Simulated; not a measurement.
## Molecular dynamics of GeH3OF3 (part 1 of 3)

- system: GeH3OF3
- method: RKS r2SCAN-D4/def2-SVP

It belongs to a series of runs on one base structure; here: dynamics from the highest image of the converged band.

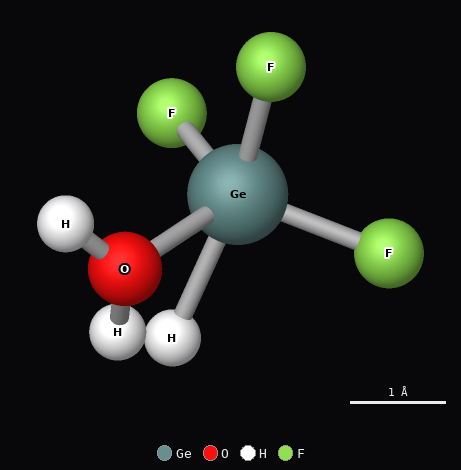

**Figure 1.** The starting structure (ball-and-stick view, seen at a tilt). Sticks mark near contacts.

### The input
```yaml
crystal:
  periodic: [false, false, false]
  atoms:
    - { symbol: Ge, position_ang: [0.141796, -0.236935, 0.019019] }
    - { symbol: O, position_ang: [-0.020255, -0.116873, 1.908037] }
    - { symbol: H, position_ang: [-0.818619, 0.140294, 2.404318] }
    - { symbol: F, position_ang: [1.582897, 0.273876, -0.771956] }
    - { symbol: F, position_ang: [-0.83865, 1.164171, -0.241685] }
    - { symbol: F, position_ang: [-0.834251, -1.400755, -0.794451] }
    - { symbol: H, position_ang: [1.027593, -1.554199, 0.813639] }
    - { symbol: H, position_ang: [0.565887, -1.154177, 1.671777] }
basis:
  gaussian: { orbitals: def2-SVP }
hamiltonian:
  xc: r2scan
  dispersion: d4
md:
  timestep: 0.5
  n_steps: 200
  ensemble: nve
  temperature: 300.0
  initial_velocities: maxwell_boltzmann
  seed: 5935
```

Launch command:
```bash
dft run input.yaml --threads 4 --pin off --max-ram 5120MiB --backend cpu --events-out ev --progress --plain --runs-dir out
```

### Output
```
Engine: dft, x86_64-unknown-linux-gnu
Functional definition: r2SCAN
  parameter k0 = 0.174
  parameter k1 = 0.065
  parameter a1 = 4.9479
  exchange = r2scan_x(k0 = k0, k1 = k1, a1 = a1)
  correlation = r2scan_c
1112 factors; their error is unknown
mean field evaluation 1: about -66739.0987 eV, gradient 6.9e1 eV
mean field evaluation 2: about -66720.3367 eV, gradient 1.3e2 eV
mean field evaluation 4: about -66746.2494 eV, gradient 6.8e0 eV
mean field evaluation 8: about -66746.3360 eV, gradient 1.3e-1 eV
mean field evaluation 16: about -66746.2669 eV, gradient 3.5e-4 eV
mean field -66746.26686136 eV, -2452.8800649104 hartree, gradient 4.3e-5 eV, S^2 0.000000; 0 other end points of the search recorded, 0 dependent functions left out
the calculation of the forces begins
reference -66746.26686985 eV, -2452.8800652224 hartree; 35, 35 occupied and 68, 68 virtual orbitals, 1112 factors
md step     0: t =     0.00 fs  T =   300.0 K  F+E_penalty+E_count = -66746.29819201 eV  E_kin = 0.232668 eV  conserved = -66746.06552401 eV  (28 SCF iters)
these checks for a lower state are left out or cut short: starts, cluster_reference, orbital_swaps, neighbouring_geometries, increment
1112 factors; their error is unknown
mean field -66746.26556598 eV, -2452.8800173060 hartree, gradient 1.4e-5 eV, S^2 0.000000; 0 other end points of the search recorded, 0 dependent functions left out
the calculation of the forces begins
reference -66746.26557446 eV, -2452.8800176176 hartree; 35, 35 occupied and 68, 68 virtual orbitals, 1112 factors
md step     1: t =     0.50 fs  T =   298.3 K  F+E_penalty+E_count = -66746.29684664 eV  E_kin = 0.231319 eV  conserved = -66746.06552808 eV  (31 SCF iters)
[... from here on the SCF iterations and repeated set-up lines of each step are left out, up to the last step ...]
md step     2: t =     1.00 fs  T =   293.2 K  F+E_penalty+E_count = -66746.29294038 eV  E_kin = 0.227424 eV  conserved = -66746.06551603 eV  (31 SCF iters)
md step     3: t =     1.50 fs  T =   285.2 K  F+E_penalty+E_count = -66746.28671263 eV  E_kin = 0.221223 eV  conserved = -66746.06548931 eV  (31 SCF iters)
md step     4: t =     2.00 fs  T =   274.9 K  F+E_penalty+E_count = -66746.27862949 eV  E_kin = 0.213178 eV  conserved = -66746.06545182 eV  (31 SCF iters)
md step     5: t =     2.50 fs  T =   262.9 K  F+E_penalty+E_count = -66746.26932126 eV  E_kin = 0.203913 eV  conserved = -66746.06540875 eV  (31 SCF iters)
md step     6: t =     3.00 fs  T =   250.3 K  F+E_penalty+E_count = -66746.25950202 eV  E_kin = 0.194137 eV  conserved = -66746.06536489 eV  (31 SCF iters)
md step     7: t =     3.50 fs  T =   238.0 K  F+E_penalty+E_count = -66746.24989080 eV  E_kin = 0.184567 eV  conserved = -66746.06532417 eV  (31 SCF iters)
md step     8: t =     4.00 fs  T =   226.7 K  F+E_penalty+E_count = -66746.24114681 eV  E_kin = 0.175857 eV  conserved = -66746.06528966 eV  (31 SCF iters)
md step     9: t =     4.50 fs  T =   217.3 K  F+E_penalty+E_count = -66746.23382359 eV  E_kin = 0.168560 eV  conserved = -66746.06526315 eV  (30 SCF iters)
md step    10: t =     5.00 fs  T =   210.3 K  F+E_penalty+E_count = -66746.22834228 eV  E_kin = 0.163097 eV  conserved = -66746.06524562 eV  (31 SCF iters)
md step    11: t =     5.50 fs  T =   206.0 K  F+E_penalty+E_count = -66746.22497775 eV  E_kin = 0.159740 eV  conserved = -66746.06523743 eV  (31 SCF iters)
md step    12: t =     6.00 fs  T =   204.5 K  F+E_penalty+E_count = -66746.22385302 eV  E_kin = 0.158614 eV  conserved = -66746.06523890 eV  (31 SCF iters)
md step    13: t =     6.50 fs  T =   205.9 K  F+E_penalty+E_count = -66746.22493988 eV  E_kin = 0.159691 eV  conserved = -66746.06524902 eV  (31 SCF iters)
md step    14: t =     7.00 fs  T =   209.9 K  F+E_penalty+E_count = -66746.22807492 eV  E_kin = 0.162809 eV  conserved = -66746.06526544 eV  (31 SCF iters)
md step    15: t =     7.50 fs  T =   216.3 K  F+E_penalty+E_count = -66746.23299881 eV  E_kin = 0.167715 eV  conserved = -66746.06528361 eV  (32 SCF iters)
md step    16: t =     8.00 fs  T =   224.5 K  F+E_penalty+E_count = -66746.23942617 eV  E_kin = 0.174128 eV  conserved = -66746.06529807 eV  (32 SCF iters)
md step    17: t =     8.50 fs  T =   234.5 K  F+E_penalty+E_count = -66746.24713593 eV  E_kin = 0.181833 eV  conserved = -66746.06530336 eV  (31 SCF iters)
md step    18: t =     9.00 fs  T =   246.0 K  F+E_penalty+E_count = -66746.25606161 eV  E_kin = 0.190766 eV  conserved = -66746.06529605 eV  (29 SCF iters)
md step    19: t =     9.50 fs  T =   259.3 K  F+E_penalty+E_count = -66746.26635201 eV  E_kin = 0.201076 eV  conserved = -66746.06527610 eV  (32 SCF iters)
md step    20: t =    10.00 fs  T =   274.8 K  F+E_penalty+E_count = -66746.27837911 eV  E_kin = 0.213133 eV  conserved = -66746.06524649 eV  (32 SCF iters)
md step    21: t =    10.50 fs  T =   293.3 K  F+E_penalty+E_count = -66746.29269133 eV  E_kin = 0.227476 eV  conserved = -66746.06521499 eV  (32 SCF iters)
md step    22: t =    11.00 fs  T =   315.6 K  F+E_penalty+E_count = -66746.30991633 eV  E_kin = 0.244729 eV  conserved = -66746.06518778 eV  (32 SCF iters)
md step    23: t =    11.50 fs  T =   342.3 K  F+E_penalty+E_count = -66746.33065697 eV  E_kin = 0.265487 eV  conserved = -66746.06517000 eV  (32 SCF iters)
md step    24: t =    12.00 fs  T =   374.2 K  F+E_penalty+E_count = -66746.35540237 eV  E_kin = 0.290238 eV  conserved = -66746.06516439 eV  (32 SCF iters)
md step    25: t =    12.50 fs  T =   411.7 K  F+E_penalty+E_count = -66746.38447132 eV  E_kin = 0.319299 eV  conserved = -66746.06517214 eV  (32 SCF iters)
md step    26: t =    13.00 fs  T =   454.9 K  F+E_penalty+E_count = -66746.41797254 eV  E_kin = 0.352776 eV  conserved = -66746.06519644 eV  (31 SCF iters)
md step    27: t =    13.50 fs  T =   503.5 K  F+E_penalty+E_count = -66746.45574091 eV  E_kin = 0.390496 eV  conserved = -66746.06524518 eV  (31 SCF iters)
md step    28: t =    14.00 fs  T =   556.9 K  F+E_penalty+E_count = -66746.49721669 eV  E_kin = 0.431888 eV  conserved = -66746.06532864 eV  (30 SCF iters)
md step    29: t =    14.50 fs  T =   613.6 K  F+E_penalty+E_count = -66746.54130660 eV  E_kin = 0.475853 eV  conserved = -66746.06545378 eV  (30 SCF iters)
md step    30: t =    15.00 fs  T =   671.4 K  F+E_penalty+E_count = -66746.58631888 eV  E_kin = 0.520707 eV  conserved = -66746.06561223 eV  (30 SCF iters)
md step    31: t =    15.50 fs  T =   727.6 K  F+E_penalty+E_count = -66746.63010932 eV  E_kin = 0.564325 eV  conserved = -66746.06578435 eV  (30 SCF iters)
md step    32: t =    16.00 fs  T =   779.4 K  F+E_penalty+E_count = -66746.67043856 eV  E_kin = 0.604505 eV  conserved = -66746.06593359 eV  (29 SCF iters)
md step    33: t =    16.50 fs  T =   824.5 K  F+E_penalty+E_count = -66746.70545745 eV  E_kin = 0.639419 eV  conserved = -66746.06603807 eV  (29 SCF iters)
md step    34: t =    17.00 fs  T =   861.3 K  F+E_penalty+E_count = -66746.73408797 eV  E_kin = 0.668006 eV  conserved = -66746.06608227 eV  (29 SCF iters)
md step    35: t =    17.50 fs  T =   889.8 K  F+E_penalty+E_count = -66746.75618389 eV  E_kin = 0.690115 eV  conserved = -66746.06606926 eV  (29 SCF iters)
md step    36: t =    18.00 fs  T =   910.8 K  F+E_penalty+E_count = -66746.77242462 eV  E_kin = 0.706406 eV  conserved = -66746.06601903 eV  (29 SCF iters)
md step    37: t =    18.50 fs  T =   925.9 K  F+E_penalty+E_count = -66746.78404641 eV  E_kin = 0.718101 eV  conserved = -66746.06594528 eV  (28 SCF iters)
md step    38: t =    19.00 fs  T =   937.0 K  F+E_penalty+E_count = -66746.79256580 eV  E_kin = 0.726705 eV  conserved = -66746.06586104 eV  (29 SCF iters)
md step    39: t =    19.50 fs  T =   946.2 K  F+E_penalty+E_count = -66746.79958937 eV  E_kin = 0.733822 eV  conserved = -66746.06576724 eV  (29 SCF iters)
md step    40: t =    20.00 fs  T =   955.6 K  F+E_penalty+E_count = -66746.80677612 eV  E_kin = 0.741116 eV  conserved = -66746.06565990 eV  (29 SCF iters)
md step    41: t =    20.50 fs  T =   967.5 K  F+E_penalty+E_count = -66746.81589806 eV  E_kin = 0.750364 eV  conserved = -66746.06553391 eV  (29 SCF iters)
md step    42: t =    21.00 fs  T =   984.5 K  F+E_penalty+E_count = -66746.82892131 eV  E_kin = 0.763529 eV  conserved = -66746.06539266 eV  (29 SCF iters)
md step    43: t =    21.50 fs  T =  1009.2 K  F+E_penalty+E_count = -66746.84797062 eV  E_kin = 0.782717 eV  conserved = -66746.06525351 eV  (29 SCF iters)
md step    44: t =    22.00 fs  T =  1044.3 K  F+E_penalty+E_count = -66746.87507512 eV  E_kin = 0.809924 eV  conserved = -66746.06515131 eV  (29 SCF iters, 3 dispersion substeps)
md step    45: t =    22.50 fs  T =  1091.5 K  F+E_penalty+E_count = -66746.91165208 eV  E_kin = 0.846520 eV  conserved = -66746.06513223 eV  (26 SCF iters, 3 dispersion substeps)
md step    46: t =    23.00 fs  T =  1150.9 K  F+E_penalty+E_count = -66746.95781906 eV  E_kin = 0.892582 eV  conserved = -66746.06523721 eV  (26 SCF iters, 3 dispersion substeps)
md step    47: t =    23.50 fs  T =  1220.2 K  F+E_penalty+E_count = -66747.01178034 eV  E_kin = 0.946302 eV  conserved = -66746.06547878 eV  (28 SCF iters, 3 dispersion substeps)
md step    48: t =    24.00 fs  T =  1294.3 K  F+E_penalty+E_count = -66747.06964211 eV  E_kin = 1.003819 eV  conserved = -66746.06582336 eV  (29 SCF iters, 3 dispersion substeps)
md step    49: t =    24.50 fs  T =  1366.4 K  F+E_penalty+E_count = -66747.12593388 eV  E_kin = 1.059742 eV  conserved = -66746.06619209 eV  (29 SCF iters, 3 dispersion substeps)
md step    50: t =    25.00 fs  T =  1429.1 K  F+E_penalty+E_count = -66747.17480595 eV  E_kin = 1.108316 eV  conserved = -66746.06649008 eV  (29 SCF iters, 3 dispersion substeps)
md step    51: t =    25.50 fs  T =  1476.1 K  F+E_penalty+E_count = -66747.21147851 eV  E_kin = 1.144833 eV  conserved = -66746.06664526 eV  (29 SCF iters, 3 dispersion substeps)
md step    52: t =    26.00 fs  T =  1504.4 K  F+E_penalty+E_count = -66747.23336286 eV  E_kin = 1.166729 eV  conserved = -66746.06663368 eV  (29 SCF iters, 3 dispersion substeps)
md step    53: t =    26.50 fs  T =  1513.7 K  F+E_penalty+E_count = -66747.24045797 eV  E_kin = 1.173978 eV  conserved = -66746.06648012 eV  (29 SCF iters, 3 dispersion substeps)
md step    54: t =    27.00 fs  T =  1507.0 K  F+E_penalty+E_count = -66747.23499357 eV  E_kin = 1.168755 eV  conserved = -66746.06623872 eV  (29 SCF iters, 3 dispersion substeps)
md step    55: t =    27.50 fs  T =  1488.8 K  F+E_penalty+E_count = -66747.22059459 eV  E_kin = 1.154623 eV  conserved = -66746.06597167 eV  (29 SCF iters, 3 dispersion substeps)
md step    56: t =    28.00 fs  T =  1464.2 K  F+E_penalty+E_count = -66747.20131799 eV  E_kin = 1.135588 eV  conserved = -66746.06573022 eV  (29 SCF iters, 3 dispersion substeps)
md step    57: t =    28.50 fs  T =  1438.1 K  F+E_penalty+E_count = -66747.18084516 eV  E_kin = 1.115304 eV  conserved = -66746.06554163 eV  (28 SCF iters, 3 dispersion substeps)
md step    58: t =    29.00 fs  T =  1413.9 K  F+E_penalty+E_count = -66747.16200280 eV  E_kin = 1.096588 eV  conserved = -66746.06541508 eV  (28 SCF iters, 3 dispersion substeps)
md step    59: t =    29.50 fs  T =  1394.2 K  F+E_penalty+E_count = -66747.14663986 eV  E_kin = 1.081305 eV  conserved = -66746.06533535 eV  (28 SCF iters, 3 dispersion substeps)
md step    60: t =    30.00 fs  T =  1380.4 K  F+E_penalty+E_count = -66747.13586124 eV  E_kin = 1.070587 eV  conserved = -66746.06527427 eV  (28 SCF iters, 3 dispersion substeps)
md step    61: t =    30.50 fs  T =  1373.6 K  F+E_penalty+E_count = -66747.13047423 eV  E_kin = 1.065271 eV  conserved = -66746.06520366 eV  (28 SCF iters, 3 dispersion substeps)
md step    62: t =    31.00 fs  T =  1374.9 K  F+E_penalty+E_count = -66747.13142373 eV  E_kin = 1.066310 eV  conserved = -66746.06511417 eV  (26 SCF iters, 3 dispersion substeps)
md step    63: t =    31.50 fs  T =  1386.0 K  F+E_penalty+E_count = -66747.13993055 eV  E_kin = 1.074902 eV  conserved = -66746.06502872 eV  (26 SCF iters, 3 dispersion substeps)
md step    64: t =    32.00 fs  T =  1408.2 K  F+E_penalty+E_count = -66747.15714506 eV  E_kin = 1.092149 eV  conserved = -66746.06499608 eV  (26 SCF iters, 3 dispersion substeps)
md step    65: t =    32.50 fs  T =  1442.0 K  F+E_penalty+E_count = -66747.18342112 eV  E_kin = 1.118356 eV  conserved = -66746.06506474 eV  (26 SCF iters, 3 dispersion substeps)
md step    66: t =    33.00 fs  T =  1485.9 K  F+E_penalty+E_count = -66747.21761790 eV  E_kin = 1.152370 eV  conserved = -66746.06524745 eV  (26 SCF iters, 3 dispersion substeps)
md step    67: t =    33.50 fs  T =  1536.2 K  F+E_penalty+E_count = -66747.25691450 eV  E_kin = 1.191397 eV  conserved = -66746.06551704 eV  (28 SCF iters, 3 dispersion substeps)
md step    68: t =    34.00 fs  T =  1587.8 K  F+E_penalty+E_count = -66747.29727569 eV  E_kin = 1.231463 eV  conserved = -66746.06581237 eV  (28 SCF iters, 3 dispersion substeps)
md step    69: t =    34.50 fs  T =  1635.3 K  F+E_penalty+E_count = -66747.33437127 eV  E_kin = 1.268300 eV  conserved = -66746.06607108 eV  (28 SCF iters, 3 dispersion substeps)
md step    70: t =    35.00 fs  T =  1674.0 K  F+E_penalty+E_count = -66747.36453320 eV  E_kin = 1.298288 eV  conserved = -66746.06624541 eV  (29 SCF iters, 3 dispersion substeps)
md step    71: t =    35.50 fs  T =  1700.9 K  F+E_penalty+E_count = -66747.38547690 eV  E_kin = 1.319168 eV  conserved = -66746.06630922 eV  (29 SCF iters, 3 dispersion substeps)
md step    72: t =    36.00 fs  T =  1715.4 K  F+E_penalty+E_count = -66747.39666955 eV  E_kin = 1.330410 eV  conserved = -66746.06625979 eV  (29 SCF iters, 3 dispersion substeps)
md step    73: t =    36.50 fs  T =  1719.0 K  F+E_penalty+E_count = -66747.39931410 eV  E_kin = 1.333194 eV  conserved = -66746.06611982 eV  (28 SCF iters, 3 dispersion substeps)
md step    74: t =    37.00 fs  T =  1714.9 K  F+E_penalty+E_count = -66747.39593409 eV  E_kin = 1.329997 eV  conserved = -66746.06593748 eV  (28 SCF iters, 3 dispersion substeps)
md step    75: t =    37.50 fs  T =  1706.9 K  F+E_penalty+E_count = -66747.38958352 eV  E_kin = 1.323805 eV  conserved = -66746.06577820 eV  (29 SCF iters, 3 dispersion substeps)
md step    76: t =    38.00 fs  T =  1698.3 K  F+E_penalty+E_count = -66747.38283258 eV  E_kin = 1.317129 eV  conserved = -66746.06570339 eV  (29 SCF iters, 3 dispersion substeps)
md step    77: t =    38.50 fs  T =  1690.5 K  F+E_penalty+E_count = -66747.37685980 eV  E_kin = 1.311120 eV  conserved = -66746.06574004 eV  (29 SCF iters, 3 dispersion substeps)
md step    78: t =    39.00 fs  T =  1682.9 K  F+E_penalty+E_count = -66747.37107636 eV  E_kin = 1.305212 eV  conserved = -66746.06586418 eV  (28 SCF iters, 3 dispersion substeps)
md step    79: t =    39.50 fs  T =  1673.0 K  F+E_penalty+E_count = -66747.36353945 eV  E_kin = 1.297535 eV  conserved = -66746.06600455 eV  (29 SCF iters, 3 dispersion substeps)
md step    80: t =    40.00 fs  T =  1658.1 K  F+E_penalty+E_count = -66747.35204906 eV  E_kin = 1.285969 eV  conserved = -66746.06608007 eV  (29 SCF iters, 3 dispersion substeps)
md step    81: t =    40.50 fs  T =  1636.7 K  F+E_penalty+E_count = -66747.33539309 eV  E_kin = 1.269353 eV  conserved = -66746.06604027 eV  (27 SCF iters, 3 dispersion substeps)
md step    82: t =    41.00 fs  T =  1609.4 K  F+E_penalty+E_count = -66747.31410574 eV  E_kin = 1.248213 eV  conserved = -66746.06589323 eV  (30 SCF iters, 3 dispersion substeps)
md step    83: t =    41.50 fs  T =  1579.1 K  F+E_penalty+E_count = -66747.29036023 eV  E_kin = 1.224666 eV  conserved = -66746.06569394 eV  (30 SCF iters, 3 dispersion substeps)
md step    84: t =    42.00 fs  T =  1549.4 K  F+E_penalty+E_count = -66747.26713813 eV  E_kin = 1.201627 eV  conserved = -66746.06551116 eV  (30 SCF iters, 3 dispersion substeps)
md step    85: t =    42.50 fs  T =  1523.8 K  F+E_penalty+E_count = -66747.24718403 eV  E_kin = 1.181792 eV  conserved = -66746.06539214 eV  (30 SCF iters, 3 dispersion substeps)
md step    86: t =    43.00 fs  T =  1504.6 K  F+E_penalty+E_count = -66747.23228195 eV  E_kin = 1.166936 eV  conserved = -66746.06534622 eV  (30 SCF iters, 3 dispersion substeps)
md step    87: t =    43.50 fs  T =  1492.8 K  F+E_penalty+E_count = -66747.22310581 eV  E_kin = 1.157753 eV  conserved = -66746.06535296 eV  (30 SCF iters, 3 dispersion substeps)
md step    88: t =    44.00 fs  T =  1488.2 K  F+E_penalty+E_count = -66747.21953972 eV  E_kin = 1.154159 eV  conserved = -66746.06538040 eV  (29 SCF iters, 3 dispersion substeps)
md step    89: t =    44.50 fs  T =  1490.2 K  F+E_penalty+E_count = -66747.22116104 eV  E_kin = 1.155753 eV  conserved = -66746.06540757 eV  (30 SCF iters, 3 dispersion substeps)
md step    90: t =    45.00 fs  T =  1498.4 K  F+E_penalty+E_count = -66747.22756774 eV  E_kin = 1.162134 eV  conserved = -66746.06543372 eV  (30 SCF iters, 3 dispersion substeps)
md step    91: t =    45.50 fs  T =  1512.4 K  F+E_penalty+E_count = -66747.23839987 eV  E_kin = 1.172931 eV  conserved = -66746.06546924 eV  (30 SCF iters, 3 dispersion substeps)
```

The r2SCAN-D4/def2-SVP dynamics run behind this (8 atoms in its input) took 3 min on 4 threads of Intel Xeon Platinum 8488C (Sapphire Rapids), with a peak memory of 0.19 GiB. The host was shared with other jobs. The program was a development build.
